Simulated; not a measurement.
Input file:

```
basis:
  gaussian:
    orbitals: def2-TZVPD
crystal:
  periodic: [false, false, false]
  atoms:
    - {symbol: B, position_ang: [-1.126649, 1.210582, 0.517924]}
    - {symbol: B, position_ang: [-0.481347, -0.831321, -1.124356]}
    - {symbol: O, position_ang: [-0.520659, 2.416082, 0.297929]}
    - {symbol: O, position_ang: [-0.806669, 0.178434, -0.301988]}
    - {symbol: H, position_ang: [0.450224, -1.555253, -0.826561]}
    - {symbol: H, position_ang: [-1.132158, -0.996169, -2.139198]}
    - {symbol: H, position_ang: [-0.812142, 3.093177, 0.934516]}
    - {symbol: H, position_ang: [-1.932020, 1.026366, 1.409033]}
magnetization:
  spin_polarized: false
hamiltonian:
  xc: pbe0
output: {forces: true, orbitals: {seedname: orbitals}}
```

Launched as:

```sh
dft run input.yaml --threads 1 --pin off --max-ram 2610MiB --events-out events.jsonl --progress --plain --runs-dir runs
```

Geometry: BLYP-D3(BJ)/def2-SVP.

These are results of isolated molecule in a Gaussian basis; Kohn-Sham density functional theory, functional PBE0, not measurements.

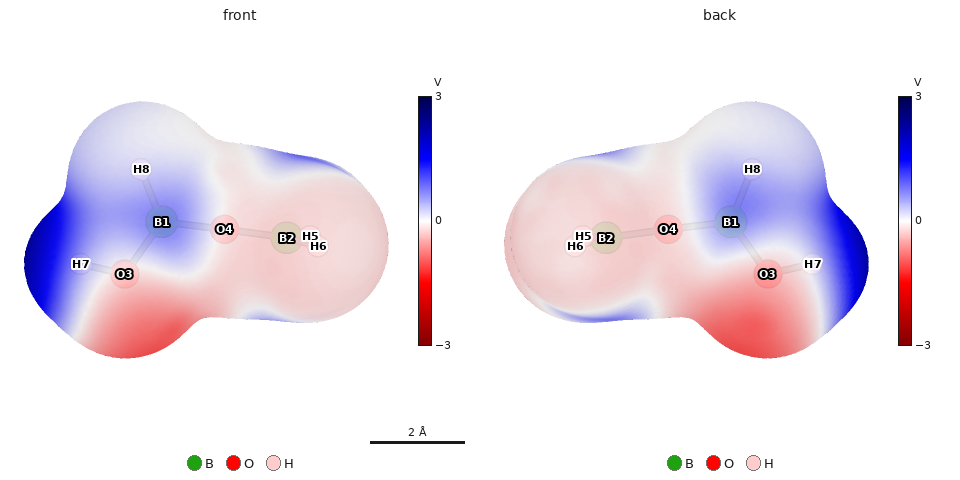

B2H4O2 (SMILES BOBO). The molecular electrostatic potential painted on the density surface at 0.001 e/bohr³, seen from the front and from behind; red is negative and blue positive.

Describe the electrostatic potential map.

The most negative region (about −1.0 V, or −23 kcal/mol for a unit charge) lies over O3, the most positive (about +2.2 V, or +51 kcal/mol for a unit charge) over H7. O3 is a likely acceptor of a hydrogen bond.

The run behind this (8 atoms in its input) took 15 s (wall time) on one thread of AMD EPYC (Zen 3). The host was shared, and the program was a development build.
